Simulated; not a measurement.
## Molecular dynamics, with input and output: CH₂I (part 1 of 6)

System: CH₂I, multiplicity 2.
Method: UKS revPBE-D4/def2-SVP.

It belongs to a series of runs on one base structure; here: dynamics from the start. Figures and captions count atoms from 1; the log counts them from 0 in places.

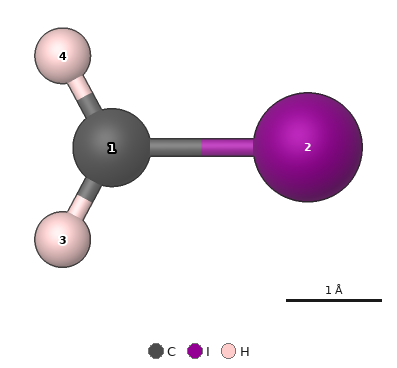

*The starting structure (ball-and-stick view, seen on its broad side; atoms are numbered from 1 in the order of the input).*

### Input
```yaml
crystal:
  periodic: [false, false, false]
  atoms:
    - { symbol: C, position_ang: [-0.072578, -0.172156, -0.188299] }
    - { symbol: I, position_ang: [0.625497, 1.095036, 1.284822] }
    - { symbol: H, position_ang: [-0.783918, 0.226734, -0.923255] }
    - { symbol: H, position_ang: [0.286498, -1.209914, -0.193567] }
magnetization:
  spin_polarized: true
  initial_magnetization: 1
basis:
  gaussian: { orbitals: def2-SVP }
hamiltonian:
  xc: revpbe
  dispersion: d4
md:
  timestep: 0.5
  n_steps: 250
  ensemble: nve_milne
  temperature: 2000.0
  initial_velocities: maxwell_boltzmann
  seed: 378827
```

Run on 1 thread of Arm Neoverse N1, 16 GiB of memory available, shared host.

Command:
```bash
dft run input.yaml --threads 1 --pin off --max-ram 2048MiB --backend cpu --events-out ev --progress --plain --runs-dir out
```

### Output
```
Engine: dft, aarch64-unknown-linux-gnu
Functional definition: revPBE
  parameter kappa = 1.245
  parameter beta = 0.06672455060314922
  exchange = pbe_x(kappa = kappa, mu = beta*pi^2/3)
  correlation = pbe_c(beta = beta)
590 factors; their error is unknown
mean field evaluation 1: about -9157.9385 eV, gradient 4.2e1 eV
mean field evaluation 2: about -9128.4464 eV, gradient 6.9e1 eV
mean field evaluation 4: about -9168.4944 eV, gradient 3.9e0 eV
mean field evaluation 8: about -9168.6078 eV, gradient 4.7e-2 eV
mean field evaluation 16: about -9168.5971 eV, gradient 2.4e-5 eV
mean field -9168.59710330 eV, -336.9397288479 hartree, gradient 2.4e-5 eV, S^2 0.754220; 0 other end points of the search recorded, 0 dependent functions left out
the calculation of the forces begins
reference -9168.59713396 eV, -336.9397299748 hartree; 17, 16 occupied and 33, 34 virtual orbitals, 590 factors
md step     0: t =     0.00 fs  T =  2000.0 K  F+E_penalty+E_count = -9168.75835425 eV  E_kin = 0.517040 eV  conserved = -9168.24131425 eV  (25 SCF iters)
these checks for a lower state are left out or cut short: starts, cluster_reference, orbital_swaps, neighbouring_geometries, increment
590 factors; their error is unknown
mean field -9168.58953434 eV, -336.9394506939 hartree, gradient 9.8e-6 eV, S^2 0.754177; 0 other end points of the search recorded, 0 dependent functions left out
the calculation of the forces begins
reference -9168.58956502 eV, -336.9394518213 hartree; 17, 16 occupied and 33, 34 virtual orbitals, 590 factors
md step     1: t =     0.50 fs  T =  1972.3 K  F+E_penalty+E_count = -9168.75100862 eV  E_kin = 0.509890 eV  conserved = -9168.24111881 eV  (28 SCF iters, 3 dispersion substeps)
[... from here on the SCF iterations and repeated set-up lines of each step are left out, up to the last step ...]
md step     2: t =     1.00 fs  T =  1898.8 K  F+E_penalty+E_count = -9168.73221032 eV  E_kin = 0.490881 eV  conserved = -9168.24132971 eV  (28 SCF iters, 3 dispersion substeps)
md step     3: t =     1.50 fs  T =  1800.5 K  F+E_penalty+E_count = -9168.70680305 eV  E_kin = 0.465462 eV  conserved = -9168.24134134 eV  (28 SCF iters, 3 dispersion substeps)
md step     4: t =     2.00 fs  T =  1696.8 K  F+E_penalty+E_count = -9168.68000193 eV  E_kin = 0.438670 eV  conserved = -9168.24133231 eV  (28 SCF iters, 3 dispersion substeps)
md step     5: t =     2.50 fs  T =  1604.1 K  F+E_penalty+E_count = -9168.65601078 eV  E_kin = 0.414680 eV  conserved = -9168.24133095 eV  (28 SCF iters, 3 dispersion substeps)
md step     6: t =     3.00 fs  T =  1531.2 K  F+E_penalty+E_count = -9168.63719045 eV  E_kin = 0.395857 eV  conserved = -9168.24133318 eV  (28 SCF iters, 3 dispersion substeps)
md step     7: t =     3.50 fs  T =  1479.1 K  F+E_penalty+E_count = -9168.62371384 eV  E_kin = 0.382378 eV  conserved = -9168.24133591 eV  (28 SCF iters, 3 dispersion substeps)
md step     8: t =     4.00 fs  T =  1440.2 K  F+E_penalty+E_count = -9168.61366751 eV  E_kin = 0.372330 eV  conserved = -9168.24133705 eV  (28 SCF iters, 3 dispersion substeps)
md step     9: t =     4.50 fs  T =  1400.7 K  F+E_penalty+E_count = -9168.60344335 eV  E_kin = 0.362118 eV  conserved = -9168.24132497 eV  (28 SCF iters, 3 dispersion substeps)
md step    10: t =     5.00 fs  T =  1342.8 K  F+E_penalty+E_count = -9168.58849043 eV  E_kin = 0.347151 eV  conserved = -9168.24133916 eV  (28 SCF iters, 3 dispersion substeps)
md step    11: t =     5.50 fs  T =  1250.1 K  F+E_penalty+E_count = -9168.56452458 eV  E_kin = 0.323182 eV  conserved = -9168.24134224 eV  (27 SCF iters, 3 dispersion substeps)
md step    12: t =     6.00 fs  T =  1113.2 K  F+E_penalty+E_count = -9168.52910287 eV  E_kin = 0.287776 eV  conserved = -9168.24132710 eV  (27 SCF iters, 3 dispersion substeps)
md step    13: t =     6.50 fs  T =   935.7 K  F+E_penalty+E_count = -9168.48325748 eV  E_kin = 0.241909 eV  conserved = -9168.24134822 eV  (27 SCF iters, 3 dispersion substeps)
md step    14: t =     7.00 fs  T =   738.5 K  F+E_penalty+E_count = -9168.43227670 eV  E_kin = 0.190920 eV  conserved = -9168.24135716 eV  (29 SCF iters, 3 dispersion substeps)
md step    15: t =     7.50 fs  T =   554.0 K  F+E_penalty+E_count = -9168.38458595 eV  E_kin = 0.143231 eV  conserved = -9168.24135544 eV  (28 SCF iters, 3 dispersion substeps)
md step    16: t =     8.00 fs  T =   414.4 K  F+E_penalty+E_count = -9168.34848325 eV  E_kin = 0.107120 eV  conserved = -9168.24136341 eV  (28 SCF iters, 3 dispersion substeps)
md step    17: t =     8.50 fs  T =   335.6 K  F+E_penalty+E_count = -9168.32811000 eV  E_kin = 0.086747 eV  conserved = -9168.24136269 eV  (28 SCF iters, 3 dispersion substeps)
md step    18: t =     9.00 fs  T =   309.6 K  F+E_penalty+E_count = -9168.32141468 eV  E_kin = 0.080050 eV  conserved = -9168.24136434 eV  (26 SCF iters, 3 dispersion substeps)
md step    19: t =     9.50 fs  T =   310.6 K  F+E_penalty+E_count = -9168.32164484 eV  E_kin = 0.080304 eV  conserved = -9168.24134045 eV  (28 SCF iters, 3 dispersion substeps)
md step    20: t =    10.00 fs  T =   309.1 K  F+E_penalty+E_count = -9168.32124316 eV  E_kin = 0.079912 eV  conserved = -9168.24133145 eV  (27 SCF iters, 3 dispersion substeps)
md step    21: t =    10.50 fs  T =   287.1 K  F+E_penalty+E_count = -9168.31555496 eV  E_kin = 0.074211 eV  conserved = -9168.24134428 eV  (27 SCF iters, 3 dispersion substeps)
md step    22: t =    11.00 fs  T =   243.7 K  F+E_penalty+E_count = -9168.30432230 eV  E_kin = 0.062998 eV  conserved = -9168.24132445 eV  (28 SCF iters, 3 dispersion substeps)
md step    23: t =    11.50 fs  T =   191.9 K  F+E_penalty+E_count = -9168.29093484 eV  E_kin = 0.049607 eV  conserved = -9168.24132779 eV  (28 SCF iters, 3 dispersion substeps)
md step    24: t =    12.00 fs  T =   151.5 K  F+E_penalty+E_count = -9168.28051663 eV  E_kin = 0.039175 eV  conserved = -9168.24134212 eV  (29 SCF iters, 3 dispersion substeps)
md step    25: t =    12.50 fs  T =   141.7 K  F+E_penalty+E_count = -9168.27795694 eV  E_kin = 0.036624 eV  conserved = -9168.24133321 eV  (29 SCF iters, 3 dispersion substeps)
md step    26: t =    13.00 fs  T =   175.0 K  F+E_penalty+E_count = -9168.28658098 eV  E_kin = 0.045248 eV  conserved = -9168.24133340 eV  (29 SCF iters, 3 dispersion substeps)
md step    27: t =    13.50 fs  T =   255.9 K  F+E_penalty+E_count = -9168.30749734 eV  E_kin = 0.066165 eV  conserved = -9168.24133226 eV  (29 SCF iters, 3 dispersion substeps)
md step    28: t =    14.00 fs  T =   379.8 K  F+E_penalty+E_count = -9168.33952172 eV  E_kin = 0.098183 eV  conserved = -9168.24133846 eV  (29 SCF iters, 3 dispersion substeps)
md step    29: t =    14.50 fs  T =   534.5 K  F+E_penalty+E_count = -9168.37950983 eV  E_kin = 0.138174 eV  conserved = -9168.24133628 eV  (28 SCF iters, 3 dispersion substeps)
md step    30: t =    15.00 fs  T =   702.3 K  F+E_penalty+E_count = -9168.42287663 eV  E_kin = 0.181553 eV  conserved = -9168.24132409 eV  (28 SCF iters, 3 dispersion substeps)
md step    31: t =    15.50 fs  T =   862.8 K  F+E_penalty+E_count = -9168.46439548 eV  E_kin = 0.223053 eV  conserved = -9168.24134241 eV  (28 SCF iters, 3 dispersion substeps)
md step    32: t =    16.00 fs  T =   998.0 K  F+E_penalty+E_count = -9168.49935224 eV  E_kin = 0.258012 eV  conserved = -9168.24133986 eV  (27 SCF iters, 3 dispersion substeps)
md step    33: t =    16.50 fs  T =  1097.2 K  F+E_penalty+E_count = -9168.52498684 eV  E_kin = 0.283659 eV  conserved = -9168.24132830 eV  (27 SCF iters, 3 dispersion substeps)
md step    34: t =    17.00 fs  T =  1162.5 K  F+E_penalty+E_count = -9168.54186920 eV  E_kin = 0.300519 eV  conserved = -9168.24135029 eV  (27 SCF iters, 3 dispersion substeps)
md step    35: t =    17.50 fs  T =  1210.5 K  F+E_penalty+E_count = -9168.55429496 eV  E_kin = 0.312940 eV  conserved = -9168.24135482 eV  (27 SCF iters, 3 dispersion substeps)
md step    36: t =    18.00 fs  T =  1266.8 K  F+E_penalty+E_count = -9168.56886076 eV  E_kin = 0.327505 eV  conserved = -9168.24135576 eV  (27 SCF iters, 3 dispersion substeps)
md step    37: t =    18.50 fs  T =  1353.5 K  F+E_penalty+E_count = -9168.59125914 eV  E_kin = 0.349900 eV  conserved = -9168.24135953 eV  (27 SCF iters, 3 dispersion substeps)
md step    38: t =    19.00 fs  T =  1475.8 K  F+E_penalty+E_count = -9168.62287328 eV  E_kin = 0.381513 eV  conserved = -9168.24136037 eV  (27 SCF iters, 3 dispersion substeps)
md step    39: t =    19.50 fs  T =  1618.0 K  F+E_penalty+E_count = -9168.65965040 eV  E_kin = 0.418288 eV  conserved = -9168.24136236 eV  (27 SCF iters, 3 dispersion substeps)
md step    40: t =    20.00 fs  T =  1751.6 K  F+E_penalty+E_count = -9168.69414949 eV  E_kin = 0.452814 eV  conserved = -9168.24133518 eV  (27 SCF iters, 3 dispersion substeps)
md step    41: t =    20.50 fs  T =  1849.0 K  F+E_penalty+E_count = -9168.71934057 eV  E_kin = 0.478006 eV  conserved = -9168.24133498 eV  (28 SCF iters, 3 dispersion substeps)
md step    42: t =    21.00 fs  T =  1896.8 K  F+E_penalty+E_count = -9168.73170571 eV  E_kin = 0.490360 eV  conserved = -9168.24134560 eV  (27 SCF iters, 3 dispersion substeps)
md step    43: t =    21.50 fs  T =  1898.2 K  F+E_penalty+E_count = -9168.73204167 eV  E_kin = 0.490716 eV  conserved = -9168.24132540 eV  (27 SCF iters, 3 dispersion substeps)
md step    44: t =    22.00 fs  T =  1868.0 K  F+E_penalty+E_count = -9168.72424595 eV  E_kin = 0.482912 eV  conserved = -9168.24133418 eV  (28 SCF iters, 3 dispersion substeps)
md step    45: t =    22.50 fs  T =  1825.4 K  F+E_penalty+E_count = -9168.71323410 eV  E_kin = 0.471891 eV  conserved = -9168.24134289 eV  (28 SCF iters, 3 dispersion substeps)
md step    46: t =    23.00 fs  T =  1786.3 K  F+E_penalty+E_count = -9168.70313477 eV  E_kin = 0.461799 eV  conserved = -9168.24133586 eV  (28 SCF iters, 3 dispersion substeps)
md step    47: t =    23.50 fs  T =  1760.1 K  F+E_penalty+E_count = -9168.69636307 eV  E_kin = 0.455028 eV  conserved = -9168.24133501 eV  (28 SCF iters, 3 dispersion substeps)
md step    48: t =    24.00 fs  T =  1748.8 K  F+E_penalty+E_count = -9168.69344243 eV  E_kin = 0.452112 eV  conserved = -9168.24133085 eV  (28 SCF iters, 3 dispersion substeps)
md step    49: t =    24.50 fs  T =  1748.3 K  F+E_penalty+E_count = -9168.69331979 eV  E_kin = 0.451979 eV  conserved = -9168.24134084 eV  (28 SCF iters, 3 dispersion substeps)
md step    50: t =    25.00 fs  T =  1750.4 K  F+E_penalty+E_count = -9168.69384162 eV  E_kin = 0.452508 eV  conserved = -9168.24133374 eV  (28 SCF iters, 3 dispersion substeps)
md step    51: t =    25.50 fs  T =  1744.0 K  F+E_penalty+E_count = -9168.69217947 eV  E_kin = 0.450856 eV  conserved = -9168.24132393 eV  (28 SCF iters, 3 dispersion substeps)
md step    52: t =    26.00 fs  T =  1717.5 K  F+E_penalty+E_count = -9168.68535924 eV  E_kin = 0.444015 eV  conserved = -9168.24134474 eV  (28 SCF iters, 3 dispersion substeps)
md step    53: t =    26.50 fs  T =  1662.0 K  F+E_penalty+E_count = -9168.67100396 eV  E_kin = 0.429668 eV  conserved = -9168.24133642 eV  (28 SCF iters, 3 dispersion substeps)
md step    54: t =    27.00 fs  T =  1574.2 K  F+E_penalty+E_count = -9168.64829690 eV  E_kin = 0.406968 eV  conserved = -9168.24132891 eV  (28 SCF iters, 3 dispersion substeps)
md step    55: t =    27.50 fs  T =  1460.3 K  F+E_penalty+E_count = -9168.61887665 eV  E_kin = 0.377528 eV  conserved = -9168.24134890 eV  (28 SCF iters, 3 dispersion substeps)
md step    56: t =    28.00 fs  T =  1336.9 K  F+E_penalty+E_count = -9168.58695547 eV  E_kin = 0.345606 eV  conserved = -9168.24134914 eV  (28 SCF iters, 3 dispersion substeps)
md step    57: t =    28.50 fs  T =  1225.3 K  F+E_penalty+E_count = -9168.55811815 eV  E_kin = 0.316767 eV  conserved = -9168.24135102 eV  (28 SCF iters, 3 dispersion substeps)
md step    58: t =    29.00 fs  T =  1143.2 K  F+E_penalty+E_count = -9168.53688222 eV  E_kin = 0.295531 eV  conserved = -9168.24135161 eV  (28 SCF iters, 3 dispersion substeps)
md step    59: t =    29.50 fs  T =  1094.3 K  F+E_penalty+E_count = -9168.52425618 eV  E_kin = 0.282900 eV  conserved = -9168.24135581 eV  (28 SCF iters, 3 dispersion substeps)
md step    60: t =    30.00 fs  T =  1066.6 K  F+E_penalty+E_count = -9168.51710210 eV  E_kin = 0.275745 eV  conserved = -9168.24135704 eV  (28 SCF iters, 3 dispersion substeps)
md step    61: t =    30.50 fs  T =  1038.7 K  F+E_penalty+E_count = -9168.50985794 eV  E_kin = 0.268527 eV  conserved = -9168.24133137 eV  (28 SCF iters, 3 dispersion substeps)
md step    62: t =    31.00 fs  T =   991.1 K  F+E_penalty+E_count = -9168.49755476 eV  E_kin = 0.256215 eV  conserved = -9168.24133946 eV  (28 SCF iters, 3 dispersion substeps)
md step    63: t =    31.50 fs  T =   916.2 K  F+E_penalty+E_count = -9168.47820782 eV  E_kin = 0.236862 eV  conserved = -9168.24134579 eV  (29 SCF iters, 3 dispersion substeps)
md step    64: t =    32.00 fs  T =   819.8 K  F+E_penalty+E_count = -9168.45327058 eV  E_kin = 0.211944 eV  conserved = -9168.24132653 eV  (30 SCF iters, 3 dispersion substeps)
md step    65: t =    32.50 fs  T =   715.8 K  F+E_penalty+E_count = -9168.42638354 eV  E_kin = 0.185045 eV  conserved = -9168.24133842 eV  (29 SCF iters, 3 dispersion substeps)
md step    66: t =    33.00 fs  T =   619.3 K  F+E_penalty+E_count = -9168.40144128 eV  E_kin = 0.160098 eV  conserved = -9168.24134280 eV  (29 SCF iters, 3 dispersion substeps)
md step    67: t =    33.50 fs  T =   540.7 K  F+E_penalty+E_count = -9168.38112882 eV  E_kin = 0.139792 eV  conserved = -9168.24133690 eV  (30 SCF iters, 3 dispersion substeps)
md step    68: t =    34.00 fs  T =   483.9 K  F+E_penalty+E_count = -9168.36644205 eV  E_kin = 0.125108 eV  conserved = -9168.24133399 eV  (29 SCF iters, 3 dispersion substeps)
md step    69: t =    34.50 fs  T =   447.2 K  F+E_penalty+E_count = -9168.35693606 eV  E_kin = 0.115605 eV  conserved = -9168.24133065 eV  (29 SCF iters, 3 dispersion substeps)
md step    70: t =    35.00 fs  T =   425.4 K  F+E_penalty+E_count = -9168.35130330 eV  E_kin = 0.109962 eV  conserved = -9168.24134135 eV  (30 SCF iters, 3 dispersion substeps)
md step    71: t =    35.50 fs  T =   412.0 K  F+E_penalty+E_count = -9168.34784270 eV  E_kin = 0.106513 eV  conserved = -9168.24132967 eV  (29 SCF iters, 3 dispersion substeps)
md step    72: t =    36.00 fs  T =   399.8 K  F+E_penalty+E_count = -9168.34468344 eV  E_kin = 0.103358 eV  conserved = -9168.24132547 eV  (30 SCF iters, 3 dispersion substeps)
md step    73: t =    36.50 fs  T =   381.6 K  F+E_penalty+E_count = -9168.33999598 eV  E_kin = 0.098651 eV  conserved = -9168.24134500 eV  (30 SCF iters, 3 dispersion substeps)
md step    74: t =    37.00 fs  T =   352.1 K  F+E_penalty+E_count = -9168.33235379 eV  E_kin = 0.091022 eV  conserved = -9168.24133212 eV  (30 SCF iters, 3 dispersion substeps)
md step    75: t =    37.50 fs  T =   309.4 K  F+E_penalty+E_count = -9168.32132663 eV  E_kin = 0.079997 eV  conserved = -9168.24133008 eV  (29 SCF iters, 3 dispersion substeps)
md step    76: t =    38.00 fs  T =   258.1 K  F+E_penalty+E_count = -9168.30807201 eV  E_kin = 0.066726 eV  conserved = -9168.24134598 eV  (29 SCF iters, 3 dispersion substeps)
md step    77: t =    38.50 fs  T =   209.0 K  F+E_penalty+E_count = -9168.29538481 eV  E_kin = 0.054041 eV  conserved = -9168.24134381 eV  (28 SCF iters, 3 dispersion substeps)
md step    78: t =    39.00 fs  T =   175.9 K  F+E_penalty+E_count = -9168.28681573 eV  E_kin = 0.045469 eV  conserved = -9168.24134686 eV  (30 SCF iters, 3 dispersion substeps)
md step    79: t =    39.50 fs  T =   168.4 K  F+E_penalty+E_count = -9168.28488837 eV  E_kin = 0.043544 eV  conserved = -9168.24134473 eV  (30 SCF iters, 3 dispersion substeps)
md step    80: t =    40.00 fs  T =   185.8 K  F+E_penalty+E_count = -9168.28938444 eV  E_kin = 0.048032 eV  conserved = -9168.24135277 eV  (30 SCF iters, 3 dispersion substeps)
md step    81: t =    40.50 fs  T =   215.6 K  F+E_penalty+E_count = -9168.29708193 eV  E_kin = 0.055729 eV  conserved = -9168.24135263 eV  (30 SCF iters, 3 dispersion substeps)
md step    82: t =    41.00 fs  T =   239.9 K  F+E_penalty+E_count = -9168.30335615 eV  E_kin = 0.062026 eV  conserved = -9168.24133004 eV  (29 SCF iters, 3 dispersion substeps)
md step    83: t =    41.50 fs  T =   245.5 K  F+E_penalty+E_count = -9168.30479993 eV  E_kin = 0.063454 eV  conserved = -9168.24134554 eV  (29 SCF iters, 3 dispersion substeps)
md step    84: t =    42.00 fs  T =   231.2 K  F+E_penalty+E_count = -9168.30112623 eV  E_kin = 0.059778 eV  conserved = -9168.24134795 eV  (29 SCF iters, 3 dispersion substeps)
md step    85: t =    42.50 fs  T =   208.0 K  F+E_penalty+E_count = -9168.29511308 eV  E_kin = 0.053781 eV  conserved = -9168.24133238 eV  (30 SCF iters, 3 dispersion substeps)
md step    86: t =    43.00 fs  T =   191.5 K  F+E_penalty+E_count = -9168.29084168 eV  E_kin = 0.049496 eV  conserved = -9168.24134565 eV  (30 SCF iters, 3 dispersion substeps)
md step    87: t =    43.50 fs  T =   193.8 K  F+E_penalty+E_count = -9168.29145070 eV  E_kin = 0.050104 eV  conserved = -9168.24134660 eV  (30 SCF iters, 3 dispersion substeps)
md step    88: t =    44.00 fs  T =   218.6 K  F+E_penalty+E_count = -9168.29786281 eV  E_kin = 0.056520 eV  conserved = -9168.24134263 eV  (29 SCF iters, 3 dispersion substeps)
md step    89: t =    44.50 fs  T =   261.6 K  F+E_penalty+E_count = -9168.30896265 eV  E_kin = 0.067629 eV  conserved = -9168.24133415 eV  (29 SCF iters, 3 dispersion substeps)
md step    90: t =    45.00 fs  T =   314.5 K  F+E_penalty+E_count = -9168.32264188 eV  E_kin = 0.081310 eV  conserved = -9168.24133191 eV  (29 SCF iters, 3 dispersion substeps)
md step    91: t =    45.50 fs  T =   369.7 K  F+E_penalty+E_count = -9168.33692445 eV  E_kin = 0.095581 eV  conserved = -9168.24134335 eV  (30 SCF iters, 3 dispersion substeps)
md step    92: t =    46.00 fs  T =   422.4 K  F+E_penalty+E_count = -9168.35053162 eV  E_kin = 0.109205 eV  conserved = -9168.24132616 eV  (29 SCF iters, 3 dispersion substeps)
md step    93: t =    46.50 fs  T =   470.2 K  F+E_penalty+E_count = -9168.36288364 eV  E_kin = 0.121556 eV  conserved = -9168.24132799 eV  (30 SCF iters, 3 dispersion substeps)
md step    94: t =    47.00 fs  T =   512.8 K  F+E_penalty+E_count = -9168.37392580 eV  E_kin = 0.132580 eV  conserved = -9168.24134566 eV  (29 SCF iters, 3 dispersion substeps)
md step    95: t =    47.50 fs  T =   552.0 K  F+E_penalty+E_count = -9168.38403686 eV  E_kin = 0.142707 eV  conserved = -9168.24132967 eV  (29 SCF iters, 3 dispersion substeps)
md step    96: t =    48.00 fs  T =   591.1 K  F+E_penalty+E_count = -9168.39413712 eV  E_kin = 0.152805 eV  conserved = -9168.24133230 eV  (27 SCF iters, 3 dispersion substeps)
md step    97: t =    48.50 fs  T =   636.0 K  F+E_penalty+E_count = -9168.40576006 eV  E_kin = 0.164417 eV  conserved = -9168.24134348 eV  (30 SCF iters, 3 dispersion substeps)
md step    98: t =    49.00 fs  T =   694.0 K  F+E_penalty+E_count = -9168.42074648 eV  E_kin = 0.179405 eV  conserved = -9168.24134120 eV  (29 SCF iters, 3 dispersion substeps)
md step    99: t =    49.50 fs  T =   770.2 K  F+E_penalty+E_count = -9168.44045468 eV  E_kin = 0.199112 eV  conserved = -9168.24134292 eV  (29 SCF iters, 3 dispersion substeps)
md step   100: t =    50.00 fs  T =   863.9 K  F+E_penalty+E_count = -9168.46467360 eV  E_kin = 0.223336 eV  conserved = -9168.24133804 eV  (29 SCF iters, 3 dispersion substeps)
md step   101: t =    50.50 fs  T =   965.8 K  F+E_penalty+E_count = -9168.49102809 eV  E_kin = 0.249678 eV  conserved = -9168.24135024 eV  (29 SCF iters, 3 dispersion substeps)
md step   102: t =    51.00 fs  T =  1060.9 K  F+E_penalty+E_count = -9168.51562188 eV  E_kin = 0.274276 eV  conserved = -9168.24134567 eV  (29 SCF iters, 3 dispersion substeps)
md step   103: t =    51.50 fs  T =  1135.2 K  F+E_penalty+E_count = -9168.53480446 eV  E_kin = 0.293477 eV  conserved = -9168.24132760 eV  (28 SCF iters, 3 dispersion substeps)
md step   104: t =    52.00 fs  T =  1183.1 K  F+E_penalty+E_count = -9168.54720617 eV  E_kin = 0.305856 eV  conserved = -9168.24134970 eV  (28 SCF iters, 3 dispersion substeps)
md step   105: t =    52.50 fs  T =  1212.0 K  F+E_penalty+E_count = -9168.55466673 eV  E_kin = 0.313319 eV  conserved = -9168.24134759 eV  (28 SCF iters, 3 dispersion substeps)
md step   106: t =    53.00 fs  T =  1237.7 K  F+E_penalty+E_count = -9168.56130139 eV  E_kin = 0.319965 eV  conserved = -9168.24133665 eV  (28 SCF iters, 3 dispersion substeps)
md step   107: t =    53.50 fs  T =  1276.0 K  F+E_penalty+E_count = -9168.57122610 eV  E_kin = 0.329876 eV  conserved = -9168.24135022 eV  (29 SCF iters, 3 dispersion substeps)
md step   108: t =    54.00 fs  T =  1334.4 K  F+E_penalty+E_count = -9168.58632867 eV  E_kin = 0.344981 eV  conserved = -9168.24134806 eV  (30 SCF iters, 3 dispersion substeps)
```

Time and hardware: the revPBE-D4/def2-SVP dynamics run behind this (4 atoms in its input) needed 9.4 min (wall time) on one thread of Arm Neoverse N1. The machine was shared, so the time is rough. The program was a development build.
